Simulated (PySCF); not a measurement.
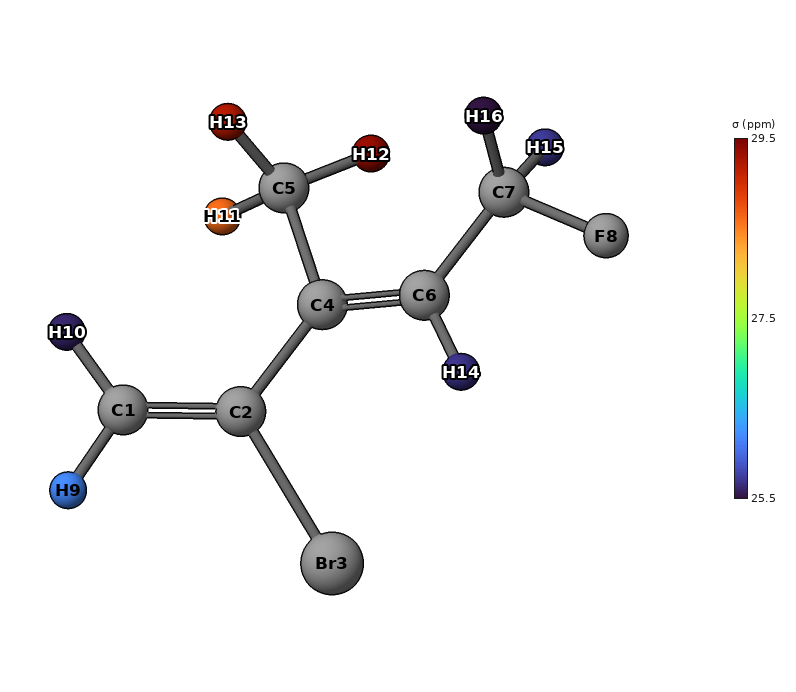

Atoms are coloured by their isotropic NMR shieldings (H only, the others grey). Geometry: a frame of a GFN2-xTB molecular-dynamics simulation, not a minimum. Method: GIAO PBE0/pcSseg-1 NMR shielding, non-relativistic, gas phase (PySCF 2.14.0).

List the isotropic NMR shieldings of the H atoms.

| atom | σ (ppm) |
| --- | --- |
| H9 | 26.20 |
| H10 | 25.62 |
| H11 | 28.60 |
| H12 | 29.35 |
| H13 | 29.20 |
| H14 | 25.69 |
| H15 | 25.73 |
| H16 | 25.52 |

Run time: the PBE0/pcSseg-1 NMR shielding run behind this (16 atoms in its input) took 1.7 min of wall time on one thread (processor not recorded).
